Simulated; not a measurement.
# BiB2: one candidate of a structure search

The task: take a trial cell of BiB2 to zero force and stress.

Program: an electronic-structure code. Level of theory: DFT PBE, scalar-relativistic, plane waves, PAW. These are calculated values, not measurements.

**1. The structure to begin with**

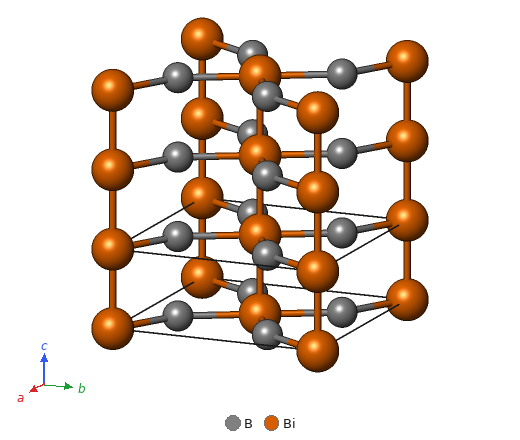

The starting structure, seen slightly off an axis (boron grey, bismuth orange). 1×1×3 cells are drawn. Atoms on the faces are drawn again on the opposite ones.

Coordinates:

```
CELL_PARAMETERS angstrom
6.30630 0.00000 0.00000
0.00000 6.30630 0.00000
0.00000 0.00000 2.31242
ATOMIC_POSITIONS crystal
B 0.17680 0.32320 0.00000
B 0.32320 0.82320 0.00000
B 0.82320 0.67680 0.00000
B 0.67680 0.17680 0.00000
Bi 0.00000 0.00000 0.00000
Bi 0.50000 0.50000 0.00000
```

The cell is invented: 4-, 6-connected net, elements by coordination (P4/mbm, No. 127). Its size is a rough estimate.

**2. The guess as it stands, on a coarse mesh**

input.yaml reads:

```yaml
crystal:
  lattice:
    - [6.3062977, 0.0, 0.0]
    - [0.0, 6.3062977, 0.0]
    - [0.0, 0.0, 2.31242158]
  atoms:
    - { symbol: B, position: [0.17679539, 0.32320461, 0.0] }
    - { symbol: B, position: [0.32320461, 0.82320461, 0.0] }
    - { symbol: B, position: [0.82320461, 0.67679539, 0.0] }
    - { symbol: B, position: [0.67679539, 0.17679539, 0.0] }
    - { symbol: Bi, position: [0.0, 0.0, 0.0] }
    - { symbol: Bi, position: [0.5, 0.5, 0.0] }
basis:
  ecutwfc: 420
kpoints:
  mp_grid: { grid: [4, 4, 8] }
hamiltonian:
  xc: pbe
scf:
  occupations: { method: gaussian, width: 0.1 }
  lower_state_search: "off"
output:
  forces: true
  stress: true
  eigenvalues: true
```

On the command line:

```console
dft run input.yaml --threads 1 --pin off --max-ram 2560MiB --backend cpu --events-out ev --progress --plain --runs-dir out
```

Log, cut to the lines that bear on the results:

```text
[...]
SCF converged after 6 iterations
Free energy (F): -25396.770058 eV
[...]
E sigma→0 (E₀):  -25396.768758 eV
Entropy (-TS):   -0.002602 eV (-0.434 meV/atom)
Fermi energy:    10.971034 eV
[...]
--- Forces (eV/Å), atoms counted from 1 ---
  atom   1  B     -0.85259396     0.85259396     0.00000000
  atom   2  B      0.85259396     0.85259396     0.00000000
  atom   3  B      0.85259396    -0.85259396     0.00000000
  atom   4  B     -0.85259396    -0.85259396     0.00000000
  atom   5  Bi    -0.00000000     0.00000000     0.00000000
  atom   6  Bi     0.00000000    -0.00000000     0.00000000
[...]
--- Stress (GPa, compression-positive) ---
       18.002052       0.000000       0.000000
        0.000000      18.002052       0.000000
        0.000000       0.000000      90.663829
  P = ⅓ Tr σ = 42.2226 GPa (422.226 kbar)
--- Band table (eV; the first three rows and the last of 30) ---
  k-point 0: bands = ["-16.0098", "-16.0096", "-13.0565", "-13.0301", "-12.8890", "-12.8715", "-12.3041", "-12.3041", "-12.3027", "-12.3027", "-5.4495", "-4.7080", "1.2625", "1.2625", "4.1682", "4.3314", "4.3314", "5.5084", "7.6650", "11.4764", "11.6707", "11.6707", "12.1909", "14.0139", [...]
[...]
```

It took 4.2 s on 1 thread of Arm Neoverse V2, shared host; peak memory 0.35 GiB.

From the probe: pressure 42.2 GPa, largest force 1.21 eV/Å, gap on this mesh none (metal). A cheap, loose relaxation comes first.

(Part 1 of 3 ends here.)
